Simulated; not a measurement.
SnSe (SMILES [Se][Sn]): the electronic atomisation energy, rung by rung

SnSe: 2 atoms, total charge 0, spin state singlet. SMILES: `[Se][Sn]`. Geometry: a GFN2-xTB relaxation, a rough one for these elements and not checked as a minimum.

```xyz
2

Se    0.0000    0.0000    0.0000
Sn    0.0000    0.0000    2.3383
```

Quantity: the electronic atomisation energy, in eV. The values are calculated. Electronic energies at fixed atoms, without zero-point motion or spin-orbit coupling.

```json
{"level": "HF/STO-3G", "kind": "Hartree–Fock", "program": "unnamed code", "value (eV)": "3.69", "less FCI/STO-3G": "-1.89", "CPU time (all runs)": "1.1 s"}
{"level": "r2SCAN/STO-3G", "kind": "meta-GGA", "program": "unnamed code", "value (eV)": "6.86", "less FCI/STO-3G": "+1.28", "CPU time (all runs)": "18 s"}
{"level": "BHLYP/STO-3G", "kind": "global hybrid", "program": "unnamed code", "value (eV)": "5.84", "less FCI/STO-3G": "+0.26", "CPU time (all runs)": "3.8 s"}
{"level": "CAM-B3LYP/STO-3G", "kind": "range-separated hybrid", "program": "unnamed code", "value (eV)": "6.14", "less FCI/STO-3G": "+0.56", "CPU time (all runs)": "4.6 s"}
{"level": "HSE06/STO-3G", "kind": "range-separated hybrid", "program": "unnamed code", "value (eV)": "6.52", "less FCI/STO-3G": "+0.94", "CPU time (all runs)": "5.5 s"}
{"level": "B2PLYP/STO-3G", "kind": "double hybrid", "program": "unnamed code", "value (eV)": "6.16", "less FCI/STO-3G": "+0.58", "CPU time (all runs)": "5.2 s"}
{"level": "MP2/STO-3G", "kind": "perturbation theory", "program": "unnamed code", "value (eV)": "5.35", "less FCI/STO-3G": "-0.23", "CPU time (all runs)": "1.4 s"}
{"level": "CCSD(T)/STO-3G", "kind": "coupled cluster or CI", "program": "unnamed code", "value (eV)": "5.56", "less FCI/STO-3G": "-0.02", "CPU time (all runs)": "1.6 s"}
{"level": "FCI/STO-3G", "kind": "exact in the basis", "program": "unnamed code", "value (eV)": "5.58", "less FCI/STO-3G": "0.00", "CPU time (all runs)": "2.3 s"}
```

FCI/STO-3G is exact within its basis and frozen core, so for wave-function methods in that basis the difference is their error; functionals converge differently with the basis, so for them it is only a difference. All-electron rows without a relativistic Hamiltonian named are non-relativistic. The values span 3.69 to 6.86 eV. All rows use very small basis sets, so even the best lies far from the true value. In the correlated wave-function rows the outer d shell of Se, Sn is correlated, in sets not made for it. Times are those of the runs behind each value, whatever else they computed, on shared processors: orders of magnitude only.

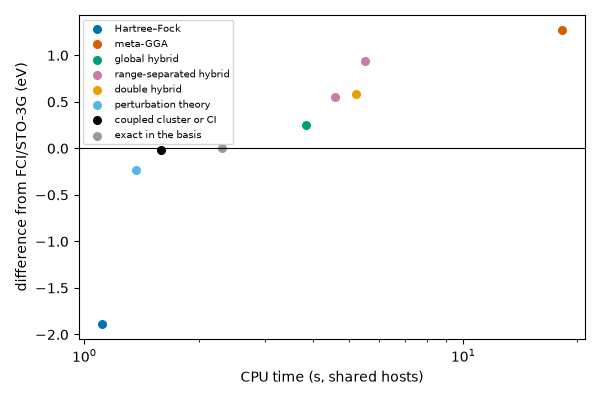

Difference from FCI/STO-3G against processor time, one point a level.

Hardware for the timed runs behind this: one thread of Arm Neoverse V1. The hosts were shared, and the program was a development build.
